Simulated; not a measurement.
**Quasiparticle gap of SbAs (honeycomb monolayer)**

Aim: the quasiparticle gap of SbAs (honeycomb monolayer), starting from PBE.

Method: PBE, then G0W0 on it, plane waves, PAW.

### 1. Set-up

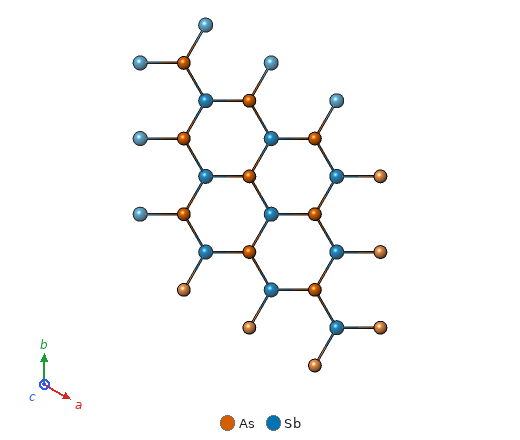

The starting structure, seen from above (arsenic orange, antimony blue). 3×3×1 cells are drawn. Some periodic images of atoms are drawn too.

The cell holds 2 atoms: 1 As and 1 Sb. Its edges and angles: a = 3.860 Å, b = 3.860 Å, c = 30.200 Å, α = 90.0°, β = 90.0°, γ = 120.0°. Vacuum lies along c.

The start is a generated structure, not a measured one. Spin-orbit coupling is left out unless a step names it. The Coulomb interaction is cut off across the vacuum.

### 2. Relaxation

The structure is relaxed first.

This step: DFT, PBE-D3(BJ), plane waves, PAW; PAW set soft_1.

input.yaml

```yaml
crystal:
  lattice:
    - [3.86, 0.0, 0.0]
    - [-1.93, 3.3428580586, 0.0]
    - [0.0, 0.0, 30.2]
  atoms:
    - { symbol: As, position: [0.3333333333, 0.6666666667, 0.5251655629] }
    - { symbol: Sb, position: [0.6666666667, 0.3333333333, 0.4748344371] }
  periodic: [true, true, false]
kpoints:
  mp_grid: { grid: [6, 6, 1] }
hamiltonian:
  xc: pbe
  dispersion: d3bj
  pseudopotentials: { kind: paw, paw: { folder: soft_1 } }
scf:
  occupations: { method: fermi_dirac, width: 0.02 }
relax:
  f_tol: 0.01
  max_steps: 100
  cell: {}
```

Run with:

```sh
$ dft run input.yaml --threads 4 --pin off --max-ram 17510MiB --backend cpu --events-out ev --progress --plain --runs-dir out
```

Numbers of over 12 decimals in the logs are rounded to 6 here.

What it wrote:

```text
Engine: dft, aarch64-unknown-linux-gnu
Pseudopotentials: kind: paw
Pseudopotential: As, paw, valence charge 15, recommended cutoff 420 eV (normal), soft_1/As.paw
Pseudopotential: Sb, paw, valence charge 15, recommended cutoff 420 eV (normal), soft_1/Sb.paw
Functional definition: PBE
  parameter kappa = 0.804
  parameter beta = 0.066725
  exchange = pbe_x(kappa = kappa, mu = beta*pi^2/3)
  correlation = pbe_c(beta = beta)
Crystal: 2 atoms, lattice volume = 389.684 Å³
Basis set: ecut = 420 eV, 7673 PW (Γ), exchange–correlation on 54×54×432 points (8 copies of the dense FFT grid, shifted against one another)
Bands: 19, of which v1, the nominal top of the filled ones, is band 15 counted from 1 (14 counted from 0)
Symmetry: 6 space group operations
Space group: P3m1 (ITA 156), of the structure as read, at distance tolerance 7.3e-5 Å
k-points: 7 of 36 (time reversal used)
Non-local potential: As, projectors of the file, l = 0: 2, l = 1: 2, l = 2: 3, l = 3: 1
Non-local potential: Sb, projectors of the file, l = 0: 2, l = 1: 2, l = 2: 2, l = 3: 1
PAW form: soft (Blöchl's): semilocal exchange-correlation on the pseudo side does not see the compensation charge
PAW one-centre angular grid: As, 590 points (default); XC on 64 Gauss nodes
PAW one-centre angular grid: Sb, 590 points (default); XC on 64 Gauss nodes
Initial density: superposition of atomic densities (neutral atoms: chi_scale 0, normalization atom)
Initial wavefunctions: pseudopotential atomic-orbital guess
Functional: x = pbe(κ = 0.804, μ = 0.219515), c = pbe(β = 0.066725)
iter 1 solved again at ethr=2.56e-3 eV; its pass at ethr=3.10e-3 eV (dr2=7.67e-1 eV) is discarded
SCF iter   1: F=—  HF=-11341.159548 eV  |F-HF|=—  |Δ(HF+E_count)|=         —  Δρ=9.69e-3  dr2=7.79e-1  ethr=2.56e-3  ⟨swp⟩=1.0  Hψ=1235  notcnv=0
preconditioner: auto → none  [insulator: Δε(μ)=1.653 eV  Ē_g=8.757 eV  σ=0.020 eV  W_gap=1.00  n_scr=16 (ndim 8)  ℏωp=5.9 eV  f_vac=0.798  D(μ)=0.00/eV (n_scr^D=0)  ε∞_Penn≈1.5]
SCF iter   2: F=—  HF=-11341.611375 eV  |F-HF|=—  |Δ(HF+E_count)|=   4.52e-1  Δρ=1.10e-2  dr2=5.15e0  ethr=2.56e-3  ⟨swp⟩=5.0  Hψ=435  notcnv=0  recentre
SCF iter   3: F=—  HF=-11341.096402 eV  |F-HF|=—  |Δ(HF+E_count)|=   5.15e-1  Δρ=6.68e-3  dr2=3.71e-1  ethr=2.56e-3  ⟨swp⟩=4.9  Hψ=392  notcnv=0
SCF iter   4: F=—  HF=-11341.055974 eV  |F-HF|=—  |Δ(HF+E_count)|=   4.04e-2  Δρ=3.92e-3  dr2=4.90e-2  ethr=1.24e-3  ⟨swp⟩=3.0  Hψ=234  notcnv=0
SCF iter   5: F=—  HF=-11341.051046 eV  |F-HF|=—  |Δ(HF+E_count)|=   4.93e-3  Δρ=5.02e-4  dr2=4.05e-3  ethr=1.63e-4  ⟨swp⟩=3.4  Hψ=247  notcnv=0
SCF iter   6: F=—  HF=-11341.050504 eV  |F-HF|=—  |Δ(HF+E_count)|=   5.43e-4  Δρ=2.52e-4  dr2=1.07e-4  ethr=1.35e-5  ⟨swp⟩=2.6  Hψ=204  notcnv=0
SCF iter   7: F=—  HF=-11341.050516 eV  |F-HF|=—  |Δ(HF+E_count)|=   1.21e-5  Δρ=8.36e-5  dr2=1.65e-5  ethr=3.55e-7  ⟨swp⟩=3.4  Hψ=282  notcnv=0
SCF iter   8: F=—  HF=-11341.050554 eV  |F-HF|=—  |Δ(HF+E_count)|=   3.85e-5  Δρ=8.99e-6  dr2=4.31e-7  ethr=5.50e-8  ⟨swp⟩=3.0  Hψ=192  notcnv=0
SCF iter   9: F=-11341.050554 eV  HF=-11341.050554 eV  |F-HF|=1.80e-8  |Δ(HF+E_count)|=   5.85e-8  Δρ=3.45e-6  dr2=5.73e-8  ethr=3.33e-10  ⟨swp⟩=7.1  Hψ=590  notcnv=0
SCF 1 converged in 9 iterations: F = -11341.050554 eV  dr2 = 5.73e-8
  greatest PAW one-centre occupation: 0.999 electrons in one spin orbital (limit 2), on the As atom at site 0 (counted from 0), in its partial waves of l = 2
relax step   1: F+E_penalty+E_count = -11341.05055424 eV  Δ(F+E_penalty+E_count) = +0.000e0 eV  max|allowed force component| = 1.468e-1 eV/Å  Δτ_max = 0.0000 Å  P = -0.487 N/m  Ω = 389.684 Å³  fix = [c, alpha, beta]  reactions: c -0.000 N/m  (9 SCF iters, dr2 threshold 1.00e-7 eV, accepted)
[...]
relax step   2: F+E_penalty+E_count = -11341.04739099 eV  Δ(F+E_penalty+E_count) = +3.163e-3 eV  max|allowed force component| = 3.593e-1 eV/Å  Δτ_max = 0.0214 Å  P = +0.096 N/m  Ω = 386.787 Å³  energy of the carried Pulay correction = +5.250e-5 eV  fix = [c, alpha, beta]  (7 SCF iters, dr2 threshold 2.00e-7 eV, rejected (line search))
[...]
relax step   3: F+E_penalty+E_count = -11341.05291744 eV  Δ(F+E_penalty+E_count) = -2.363e-3 eV  max|allowed force component| = 7.877e-3 eV/Å  Δτ_max = 0.0051 Å  P = -0.255 N/m  Ω = 387.679 Å³  energy of the carried Pulay correction = +3.630e-5 eV  fix = [c, alpha, beta]  reactions: c -0.000 N/m  (10 SCF iters, accepted)
[...]
relax step   4: F+E_penalty+E_count = -11341.05389615 eV  Δ(F+E_penalty+E_count) = -9.787e-4 eV  max|allowed force component| = 1.857e-2 eV/Å  Δτ_max = 0.0012 Å  P = -0.035 N/m  Ω = 384.653 Å³  energy of the carried Pulay correction = +9.143e-5 eV  fix = [c, alpha, beta]  reactions: c -0.000 N/m  (6 SCF iters, dr2 threshold 1.22e-7 eV, accepted)
[...]
relax step   5: F+E_penalty+E_count = -11341.05396299 eV  Δ(F+E_penalty+E_count) = -6.684e-5 eV  max|allowed force component| = 2.916e-3 eV/Å  Δτ_max = 0.0013 Å  P = +0.002 N/m  Ω = 383.924 Å³  energy of the carried Pulay correction = +1.048e-4 eV  fix = [c, alpha, beta]  reactions: c +0.000 N/m  (6 SCF iters, dr2 threshold 2.16e-8 eV, accepted)
[...]
relax step   6: F+E_penalty+E_count = -11341.05386328 eV  Δ(F+E_penalty+E_count) = +9.970e-5 eV  max|allowed force component| = 2.995e-3 eV/Å  Δτ_max = 0.0000 Å  P = +0.001 N/m  Ω = 383.924 Å³  fix = [c, alpha, beta]  reactions: c +0.000 N/m  stress off target by 1.40e-3 N/m on what of the cell is left free  SCF on the basis re-selected at this cell (its energy is not comparable with the rows above)  (7 SCF iters)
basis re-selected at this cell: Δ(F+E_penalty+E_count) = +9.970e-5 eV, ΔP = -0.000 N/m vs the last step (what re-selecting the basis moved, of the pressure what is left beyond the Pulay correction that the steps carried, after the strain that the cell walked since its last selection, with what the two solves' SCF thresholds leave and, on support functions, any second-order correction that the steps lacked; it is no m [...]
SCF converged after 7 iterations
Free energy (F): -11341.053863 eV
Harris-Foulkes:  -11341.053863 eV  (|F-HF|=3.64e-11)
Internal energy: -11341.053863 eV  (E = F + TS)
E sigma→0 (E₀):  -11341.053863 eV
Fermi energy:    -4.354446 eV
--- Per-component energies (eV) ---
  E_band       = -835.027838
  E_kinetic    = 258.527213
  E_local      = -45408.576561  (includes V_loc(G=0)·N_el)
  E_nonlocal   = -3.344755
  E_hartree    = 22475.200143
  E_xc         = -168.159968
  E_vxc        = -162.888995  (∫ρ·V_xc dr)
  E_paw        = -6556.930835  (= ΣΔE_a)
  E_vpaw       = -469.145049  (= ΣTr[D̂ρ^β])
  E_aug_tail   = 0.000132  (compensation charges beyond the density's cutoff)
  E_ewald      = 18062.678094
  E_disp       = -0.447327  (pairwise vdW)
  E_smearing   = -0.000000  (= −TS)
  E_closure    = 0.000000  (closes the sum)
  Σ components = -11341.053863   (vs F -11341.053863, Δ=0.00e0)
--- Forces (eV/Å), atoms counted from 1 ---
  atom   1  As     0.00000000     0.00000000     0.00299530
  atom   2  Sb     0.00000000    -0.00000000    -0.00299505
  max |Σ_I F_I| component: 2.47e-7 eV/Å
--- 2D stress c σ (N/m, compression-positive) ---
        0.001399      -0.000000       0.000000
       -0.000000       0.001399      -0.000000
        0.000000      -0.000000       0.000000
  P = ½ c Tr σ = 0.0014 N/m
--- Relaxed structure (5 steps of the walk, 4 accepted, 1 SCFs on fresh bases) ---
  F+E_penalty+E_count = -11341.05386328 eV   max|allowed force component| = 2.995e-3 eV/Å   (the final SCF, on the basis selected at the relaxed cell)
  cell:  # Å, volume = 383.9237 Å³
    - [3.831366, -1.0596544040384496e-18, 0]
    - [-1.915683, 3.318061, 0]
    - [0, 0, 30.2]
  atoms:
    - { symbol: As, position: [0.333333, 0.666667, 0.525080] }
    - { symbol: Sb, position: [0.666667, 0.333333, 0.474920] }
```

The job ended after 14 s (4 threads of Arm Neoverse N1, shared host; peak memory 0.58 GiB; 52 s of CPU time).

The steps of the relaxation:

| step | energy less that of the first step (eV) | largest force component (eV/Å) | volume (Å³) |
| --- | --- | --- | --- |
| 1 | 0.0000 | 0.1468 | 389.68 |
| 2 | 0.0032 | 0.3593 | 386.79 |
| 3 | -0.0024 | 0.0079 | 387.68 |
| 4 | -0.0033 | 0.0186 | 384.65 |
| 5 | -0.0034 | 0.0029 | 383.92 |
| 6* | -0.0033 | 0.0030 | 383.92 |

Relaxation steps marked * repeat the geometry before them on a plane-wave basis chosen anew for their cell, so energy and pressure can jump there. Relaxation step 2 was tried and not accepted.

The run keeps the 6 symmetry operations that it works with, so distortions that break them were not tested.

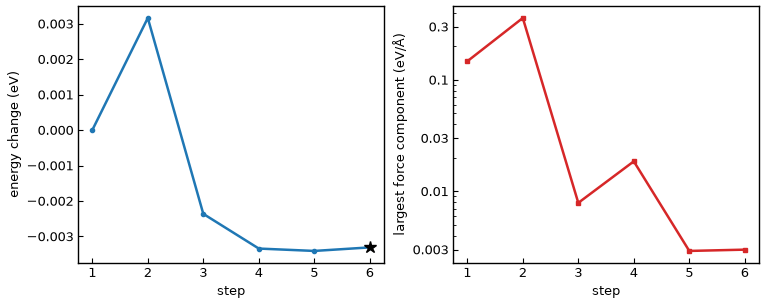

Energy and largest force along the relaxation. Stars mark steps on a basis chosen anew.

| cell as run | before | after | change |
| --- | --- | --- | --- |
| a (Å) | 3.860 | 3.831 | -0.7 % |
| b (Å) | 3.860 | 3.831 | -0.7 % |

Final coordinates:

```cif
data_structure
_symmetry_space_group_name_H-M 'P 1'
_symmetry_Int_Tables_number 1
_cell_length_a 3.8314
_cell_length_b 3.8314
_cell_length_c 30.2000
_cell_angle_alpha 90.000
_cell_angle_beta 90.000
_cell_angle_gamma 120.000
_cell_volume 383.92
loop_
_atom_site_label
_atom_site_type_symbol
_atom_site_fract_x
_atom_site_fract_y
_atom_site_fract_z
_atom_site_occupancy
As1 As 0.33333 0.66667 0.52508 1
Sb2 Sb 0.66667 0.33333 0.47492 1
```

### 3. The PBE band structure

Levels along a band path and on the mesh show where this functional puts the band edges.

This step: DFT, PBE, plane waves, PAW; PAW set soft_1.

The cell differs from the one that the last finished run ended in (c 30.200 → 26.200 Å).

input.yaml

```yaml
crystal:
  lattice:
    - [3.8313664449, 0.0, 0.0]
    - [-1.9156832225, 3.3180606725, 0.0]
    - [0.0, 0.0, 26.2]
  atoms:
    - { symbol: As, position: [0.3333333333, 0.6666666667, 0.5289092242] }
    - { symbol: Sb, position: [0.6666666667, 0.3333333333, 0.4710907758] }
  periodic: [true, true, false]
kpoints:
  mp_grid: { grid: [6, 6, 1] }
  band_path:
    path:
      - [0, 0, 0]
      - [0.5, 0, 0]
      - [0.3333333333333, 0.3333333333333, 0]
      - [0, 0, 0]
    npoints: 10
hamiltonian:
  xc: pbe
  pseudopotentials: { kind: paw, paw: { folder: soft_1 } }
scf:
  occupations: { method: fermi_dirac, width: 0.02 }
  n_extra_bands: 4
output:
  eigenvalues: true
  forces: true
  stress: true
  write_density: true
  write_potential: true
  elf: true
  volumetric_format: npy
```

What it wrote:

```text
[...]
Crystal: 2 atoms, lattice volume = 333.073 Å³
Basis set: ecut = 420 eV, 6519 PW (Γ), exchange–correlation on 54×54×360 points (8 copies of the dense FFT grid, shifted against one another)
Bands: 19, of which v1, the nominal top of the filled ones, is band 15 counted from 1 (14 counted from 0)
Symmetry: 6 space group operations
[...]
k-points: 7 of 36 (time reversal used)
[...]
SCF iter   9: F=-11340.606534 eV  HF=-11340.606534 eV  |F-HF|=2.40e-8  |Δ(HF+E_count)|=   5.29e-8  Δρ=3.50e-6  dr2=5.02e-8  ethr=3.33e-10  ⟨swp⟩=17.1  Hψ=1294  notcnv=0
SCF 1 converged in 9 iterations: F = -11340.606534 eV  dr2 = 5.02e-8
[...]
NSCF: frozen V_eff on 31 k-points
SCF converged after 9 iterations
Free energy (F): -11340.606534 eV
[...]
Internal energy: -11340.606534 eV  (E = F + TS)
E sigma→0 (E₀):  -11340.606534 eV
Fermi energy:    -4.354173 eV
[...]
--- Forces (eV/Å), atoms counted from 1 ---
  atom   1  As     0.00000000     0.00000000     0.03147386
  atom   2  Sb    -0.00000000    -0.00000000    -0.03147387
  max |Σ_I F_I| component: 1.52e-8 eV/Å
--- 2D stress c σ (N/m, compression-positive) ---
        0.595072      -0.000000       0.000000
       -0.000000       0.595072       0.000000
        0.000000       0.000000       0.000000
  P = ½ c Tr σ = 0.5951 N/m
--- Band table (eV; the first three rows and the last of 7) ---
  k-point 0: bands = [... 11 lower, -11.8506, -5.7223, -5.0577, -5.0577, -3.2517, -1.7283, -1.7283, -0.6171]
  k-point 1: bands = [... 11 lower, -11.8319, -7.0310, -5.6433, -5.5937, -2.9603, -1.4016 (-1.4016°), -1.2284, -0.1803]
  k-point 2: bands = [... 11 lower, -12.3680, -8.4074, -6.4390, -5.8850, -3.6287, -1.5959, -0.9471, 0.6588]
  k-point 6: bands = [... 11 lower, -13.5407, -9.0103, -7.1589, -6.7950, -3.4074, -1.3627, -0.6555, 2.2658]
  ° read free of the cell's end (the report's vacuum.weakly_bound_levels)
```

It took 6.1 s on 4 threads; peak memory 0.55 GiB.

This step gave:

```yaml
filled_bands: 15
gap: 1.429 eV
valence_top_at: Γ
conduction_bottom_at: k = (0.000, 0.333, 0.000)
least_direct_gap: 1.806 eV
cell_height: 26.20 Å
thickness_between_outer_atoms: 1.515 Å
ionisation_potential_top_face: 5.230 eV
electron_affinity_top_face: 3.801 eV
```

Over mesh and path the gap is 1.429 eV, from k = Γ to k = (0.000, 0.333, 0.000). The least direct gap found is 1.806 eV, at k = Γ.

Electronic bands along the path, in eV, zero at the top of the highest nominally filled band:

| point | band 12 | band 13 | band 14 | band 15 | band 16 | band 17 | band 18 | band 19 |
| --- | --- | --- | --- | --- | --- | --- | --- | --- |
| Γ | -6.79 | -0.66 | 0.00 | 0.00 | 1.81 | 3.33 | 3.33 | 4.44 |
| M | -8.22 | -3.24 | -1.69 | -1.55 | 1.75 | 2.83 | 4.07 | 5.62 |
| K | -8.48 | -3.95 | -2.10 | -1.74 | 1.65 | 3.69 | 4.40 | 7.32 |
| Γ | -6.79 | -0.66 | 0.00 | 0.00 | 1.81 | 3.33 | 3.33 | 4.44 |

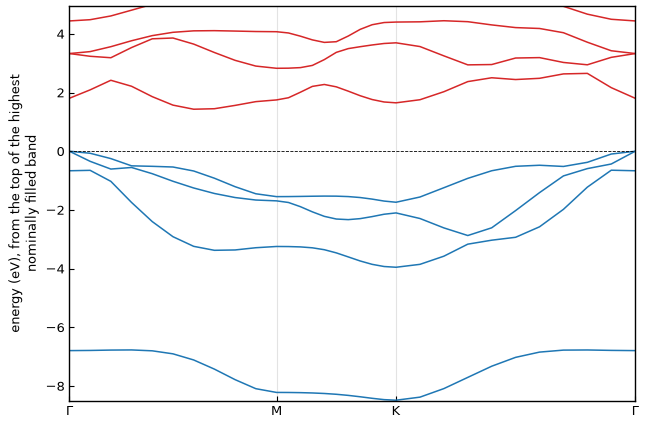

Electronic bands along the path; lines of filled and empty bands in two colours.

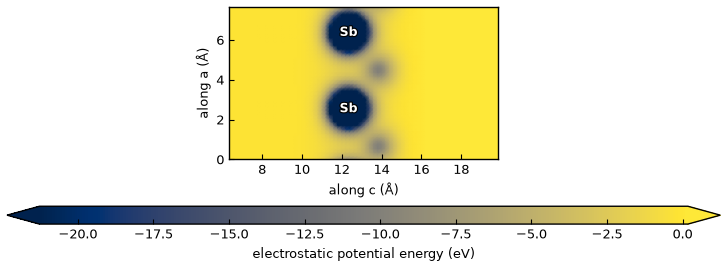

Electrostatic potential energy in the ca plane at fractional y = 0.333, with atoms of Sb within 0.2 Å of it. With pseudopotentials it is smooth inside the atoms' cores, unlike the true potential. The far vacuum is left out of the map.

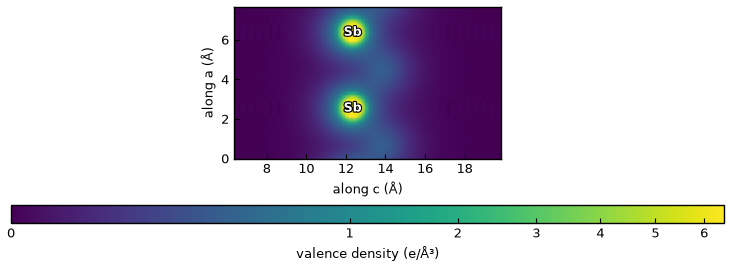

Valence density in the ca plane at fractional y = 0.333, with atoms of Sb within 0.2 Å of it. It is the smooth field of the valence electrons, not physical close to the nuclei. The colour scale is stretched toward low values. The far vacuum is left out of the map.

(Part 1 of 2 ends here.)

[Paths, hosts, dates, memory and timing lines, banners, echoed tables and standing remarks are left out of the program output.]

[Logs are printed without paths, hosts, clocks, repeated set-up lines and the standing remarks that a program may print on its own settings, such as how far it seeks lower states.]

[Runs of the session that timed out or met a known fault of the program may be left out.]

[Cells called generated may have been cut or substituted from an entry of the Crystallography Open Database or the Materials Project.]

[Hosts, paths, dates, database ids (printed as entryN), source tags and the programs' standing remarks are cut or masked in the printed files.]
